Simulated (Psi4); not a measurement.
# GaH5O (Ga(H2O)H3): DSD-PBEP86/aug-cc-pVDZ (density fitting for correlation)

What is the vertical ionisation energy of GaH5O (Ga(H2O)H3) at DSD-PBEP86/aug-cc-pVDZ (density fitting for correlation)? 

The results are computed with Psi4 1.11.

1 further run of the same task is left out (set aside as unsound or not needed).

## (1) Starting point

GaH5O has 7 atoms, charge 0, and is taken as a singlet. SMILES: `[H][Ga]([H])([H])<-[OH2]`. Geometry: a GFN2-xTB relaxation, a rough one for these elements and not checked as a minimum.

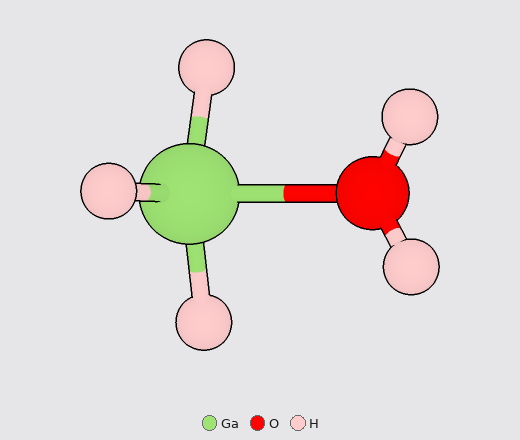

Viewed from a chosen angle; gallium green, oxygen red, hydrogen pink.

## (2) A single-point energy at DSD-PBEP86/aug-cc-pVDZ (density fitting for correlation)

Contents of gah5o.xyz:

```xyz
7
GaH5O
Ga     0.047560    -0.087380    -0.972750
O      0.001520    -0.008100     1.138710
H     -0.779060    -0.224860     1.664940
H      0.578250     0.583140     1.639190
H      1.591030    -0.048830    -1.083410
H     -0.733360     1.218160    -1.282850
H     -0.705940    -1.432130    -1.103840
```

Contents of run.py:

```python
import psi4

psi4.set_memory('1600 MB')
psi4.set_num_threads(1)
psi4.core.set_output_file('gah5o.out', False)

with open('gah5o.xyz') as f:
    atoms = ''.join(f.readlines()[2:])
mol = psi4.geometry('0 1\n' + atoms + 'symmetry c1\nno_reorient\nno_com')

options = {'basis': 'aug-cc-pVDZ', 'puream': True, 'e_convergence': 1e-09, 'd_convergence': 1e-08, 'scf_type': 'pk', 'dft_radial_points': 99, 'dft_spherical_points': 590, 'num_frozen_docc': 10}
psi4.set_options(options)

energy_value, wavefunction = psi4.energy("dsd-pbep86", molecule=mol, return_wfn=True)
print(f'total energy {energy_value:.8f} hartree = {energy_value * 27.211386:.5f} eV')
```

On the command line:

```console
python run.py
```

gah5o.out:

```text
=> Loading Basis Set <=

    Name: AUG-CC-PVDZ
    Role: ORBITAL
    Keyword: BASIS

         ---------------------------------------------------------
                                   SCF
                              RKS Reference
                        1 Threads,   1525 MiB Core
         ---------------------------------------------------------

  ==> Geometry <==

    Molecular point group: c1
    Full point group: C1

    Geometry (in Angstrom), charge = 0, multiplicity = 1:

       Center              X                  Y                   Z               Mass
    ------------   -----------------  -----------------  -----------------  -----------------
         GA           0.047560000000    -0.087380000000    -0.972750000000    68.925573500000
         O            0.001520000000    -0.008100000000     1.138710000000    15.994914619570
         H           -0.779060000000    -0.224860000000     1.664940000000     1.007825032230
         H            0.578250000000     0.583140000000     1.639190000000     1.007825032230
         H            1.591030000000    -0.048830000000    -1.083410000000     1.007825032230
         H           -0.733360000000     1.218160000000    -1.282850000000     1.007825032230
         H           -0.705940000000    -1.432130000000    -1.103840000000     1.007825032230

  Running in c1 symmetry.

  Rotational constants: A =      1.95803  B =      0.16885  C =      0.16693 [cm^-1]
  Rotational constants: A =  58700.28297  B =   5062.06515  C =   5004.29329 [MHz]
  Nuclear repulsion =  121.018581090819026

  Charge       = 0
  Multiplicity = 1
  Electrons    = 44
  Nalpha       = 22
  Nbeta        = 22

  ==> Algorithm <==

  SCF Algorithm Type is PK.
  DIIS enabled.
  MOM disabled.
  Fractional occupation disabled.
  Guess Type is SAD.
  Energy threshold   = 1.00e-09
  Density threshold  = 1.00e-08
  Integral threshold = 1.00e-12

  ==> Primary Basis <==

  Basis Set: AUG-CC-PVDZ
    Blend: AUG-CC-PVDZ
    Number of shells: 48
    Number of basis functions: 104
    Number of Cartesian functions: 109
    Spherical Harmonics?: true
    Max angular momentum: 2

  ==> DFT Potential <==

   => LibXC <=

    Version 7.1.2

   => Composite Functional: DSD-PBEP86 <=

    DSD-PBEP86 SCS Double Hybrid XC Functional (not dispersion corrected)

    Deriv               =              1
    GGA                 =           TRUE
    Meta                =          FALSE

    Exchange Hybrid     =           TRUE
    MP2 Hybrid          =           TRUE

   => Exchange Functionals <=

    0.2800     XC_GGA_X_PBE

   => Exact (HF) Exchange <=

    0.7200               HF

   => Correlation Functionals <=

    0.4400     XC_GGA_C_P86

   => MP2 Correlation <=

    MP2 SCS Hybrid      =           TRUE
    MP2 OS Alpha        =       0.510000
    MP2 SS Alpha        =       0.360000

   => LibXC Density Thresholds  <==

    XC_GGA_C_P86:  1.00E-15
    XC_GGA_X_PBE:  1.00E-15

   => Molecular Quadrature <=

    Radial Scheme          =       TREUTLER
    Pruning Scheme         =           NONE
    Nuclear Scheme         =       TREUTLER

    Blocking Scheme        =         OCTREE
    BS radius alpha        =              1
    Pruning alpha          =              1
    Radial Points          =             99
    Spherical Points       =            590
    Total Points           =         394094
    Total Blocks           =           2852
    Max Points             =            256
    Max Functions          =            104
    Weights Tolerance      =       1.00E-15

  ==> Integral Setup <==

  Using in-core PK algorithm.
   Calculation information:
      Number of atoms:                   7
      Number of AO shells:              48
      Number of primitives:            153
      Number of atomic orbitals:       109
      Number of basis functions:       104

      Integral cutoff                 1.00e-12
      Number of threads:                 1

  Performing in-core PK
  Using 29817060 doubles for integral storage.
  We computed 692027 shell quartets total.
  Whereas there are 692076 unique shell quartets.

  ==> DiskJK: Disk-Based J/K Matrices <==

    J tasked:                  Yes
    K tasked:                  Yes
    wK tasked:                  No
    Memory [MiB]:              892
    Schwarz Cutoff:          1E-12

  Cached 20.0% of DFT collocation blocks in 0.224 [GiB].

  Minimum eigenvalue in the overlap matrix is 3.9283159112E-04.
  Reciprocal condition number of the overlap matrix is 4.3985899269E-05.
    Using symmetric orthogonalization.

  ==> Pre-Iterations <==

  SCF Guess: Superposition of Atomic Densities via on-the-fly atomic UHF (no occupation information).

   -------------------------
    Irrep   Nso     Nmo
   -------------------------
     A        104     104
   -------------------------
    Total     104     104
   -------------------------

  ==> Iterations <==

                        Total Energy        Delta E     RMS |[F,P]|

   @RKS iter SAD: -1997.32849367872063   -1.99733e+03   0.00000e+00
   @RKS iter   1: -2000.93699451626685   -3.60850e+00   1.22881e-02 DIIS/ADIIS
   @RKS iter   2: -2001.56458896195886   -6.27594e-01   8.87349e-03 DIIS/ADIIS
   @RKS iter   3: -2001.85199754365203   -2.87409e-01   7.51834e-04 DIIS/ADIIS
   @RKS iter   4: -2001.85426838667945   -2.27084e-03   3.27427e-04 DIIS/ADIIS
   @RKS iter   5: -2001.85469504420939   -4.26658e-04   6.24721e-05 DIIS
   @RKS iter   6: -2001.85471960899031   -2.45648e-05   6.67009e-06 DIIS
   @RKS iter   7: -2001.85472024001024   -6.31020e-07   1.45186e-06 DIIS
   @RKS iter   8: -2001.85472026501202   -2.50018e-08   2.47930e-07 DIIS
   @RKS iter   9: -2001.85472026601428   -1.00226e-09   5.20156e-08 DIIS
   @RKS iter  10: -2001.85472026606476   -5.04770e-11   9.93049e-09 DIIS
  Energy and wave function converged.

  ==> Post-Iterations <==

   Electrons on quadrature grid:
      Ntotal   =   43.9999931393 ; deviation = -6.861e-06

    Orbital Energies [Eh]
    ---------------------

    Doubly Occupied:

       1A   -376.640299     2A    -47.389953     3A    -41.860749
       4A    -41.858257     5A    -41.858223     6A    -20.157302
       7A     -6.069415     8A     -4.229268     9A     -4.222828
      10A     -4.222713    11A     -1.322688    12A     -1.053675
      13A     -1.047205    14A     -1.047161    15A     -1.043223
      16A     -1.042955    17A     -0.744161    18A     -0.647491
      19A     -0.535107    20A     -0.487852    21A     -0.358762
      22A     -0.351142

    Virtual:

      23A     -0.000803    24A      0.026554    25A      0.031559
      26A      0.038604    27A      0.054537    28A      0.064464
      29A      0.089663    30A      0.101898    31A      0.102089
      32A      0.115391    33A      0.126072    34A      0.129150
      35A      0.146456    36A      0.152944    37A      0.171929
      38A      0.187622    39A      0.199144    40A      0.218123
      41A      0.229932    42A      0.258246    43A      0.272528
      44A      0.295461    45A      0.323948    46A      0.325699
      47A      0.331103    48A      0.337849    49A      0.358053
      50A      0.362346    51A      0.396739    52A      0.417825
      53A      0.426496    54A      0.443781    55A      0.456425
      56A      0.486318    57A      0.501264    58A      0.505638
      59A      0.536276    60A      0.569449    61A      0.581097
      62A      0.602236    63A      0.630947    64A      0.634526
      65A      0.648580    66A      0.743127    67A      0.757223
      68A      0.823104    69A      0.852341    70A      0.870123
      71A      0.878099    72A      0.878326    73A      1.030912
      74A      1.053198    75A      1.120216    76A      1.127655
      77A      1.190394    78A      1.214172    79A      1.349032
      80A      1.408540    81A      1.434465    82A      1.720645
      83A      1.771989    84A      1.830813    85A      1.877129
      86A      1.905409    87A      1.922581    88A      1.963932
      89A      1.971360    90A      1.989655    91A      1.992570
      92A      2.060283    93A      2.227007    94A      2.240715
      95A      2.345405    96A      2.353095    97A      2.443234
      98A      2.730510    99A      2.821639   100A      3.495083
     101A      3.532208   102A      3.615872   103A      3.888474
     104A      4.092007

    Final Occupation by Irrep:
              A
    DOCC [    22 ]
    NA   [    22 ]
    NB   [    22 ]

  @RKS Final Energy: -2001.85472026606476

   => Energetics <=

    Nuclear Repulsion Energy =            121.0185810908190263
    One-Electron Energy =               -3032.3232821655856242
    Two-Electron Energy =                 933.6969608840632873
    DFT Exchange-Correlation Energy =     -24.2469800753616447
    Empirical Dispersion Energy =           0.0000000000000000
    VV10 Nonlocal Energy =                  0.0000000000000000
    Total Energy =                      -2001.8547202660647599

Computation Completed

Properties will be evaluated at   0.000000,   0.000000,   0.000000 [a0]

Properties computed using the SCF density matrix

 Multipole Moments:

 ------------------------------------------------------------------------------------
     Multipole            Electronic (a.u.)      Nuclear  (a.u.)        Total (a.u.)
 ------------------------------------------------------------------------------------

 L = 1.  Multiply by 2.5417464519 to convert [e a0] to [Debye]
 Dipole X            :         -2.8708104            2.7163679           -0.1544424
 Dipole Y            :          5.3261396           -5.0608755            0.2652641
 Dipole Z            :         41.8433358          -40.0840013            1.7593345
 Magnitude           :                                                    1.7859103

 ------------------------------------------------------------------------------------

	total time  =         15 seconds =       0.25 minutes

   => Loading Basis Set <=

    Name: (AUG-CC-PVDZ AUX)
    Role: RIFIT
    Keyword: DF_BASIS_MP2

	 --------------------------------------------------------
	                          DF-MP2
	      2nd-Order Density-Fitted Moller-Plesset Theory
	              RMP2 Wavefunction,   1 Threads

	 --------------------------------------------------------

   => Auxiliary Basis Set <=

  Basis Set: (AUG-CC-PVDZ AUX)
    Blend: AUG-CC-PVDZ-RI
    Number of shells: 101
    Number of basis functions: 317
    Number of Cartesian functions: 376
    Spherical Harmonics?: true
    Max angular momentum: 4

	 --------------------------------------------------------
	                 NBF =   104, NAUX =   317
	 --------------------------------------------------------
	   CLASS    FOCC     OCC    AOCC    AVIR     VIR    FVIR
	   PAIRS      10      22      12      82      82       0
	 --------------------------------------------------------

	-----------------------------------------------------------
	 ==================> DF-MP2 Energies <====================
	-----------------------------------------------------------
	 Reference Energy          =   -2001.8547202660647599 [Eh]
	 Singles Energy            =      -0.0000000000000000 [Eh]
	 Same-Spin Energy          =      -0.0844790348718056 [Eh]
	 Opposite-Spin Energy      =      -0.2866857045126666 [Eh]
	 Correlation Energy        =      -0.3711647393844723 [Eh]
	 Total Energy              =   -2002.2258850054492996 [Eh]
	-----------------------------------------------------------
	 ================> DF-SCS-MP2 Energies <==================
	-----------------------------------------------------------
	 SCS Same-Spin Scale       =       0.3600000000000000 [-]
	 SCS Opposite-Spin Scale   =       0.5100000000000000 [-]
	 SCS Same-Spin Energy      =      -0.0304124525538500 [Eh]
	 SCS Opposite-Spin Energy  =      -0.1462097093014600 [Eh]
	 SCS Correlation Energy    =      -0.3721825237058018 [Eh]
	 SCS Total Energy          =   -2002.2269027897705200 [Eh]
	-----------------------------------------------------------

    DSD-PBEP86 Energy Summary
    -------------------------
    DFT Reference Energy                  = -2001.8547202660647599
    Scaled MP2 Correlation                =    -0.1766221618553100
    @Final double-hybrid DFT total energy = -2002.0313424279199808

	total time  =          0 seconds =       0.00 minutes
```

On the terminal:

```text
total energy -2002.03134243 hartree = -54478.04764 eV
```

Run time: 16 s. Hardware: 1 thread of AMD EPYC 9R45 (Zen 5), shared host; peak memory 0.87 GiB.

(Part 1 of 2 ends here.)
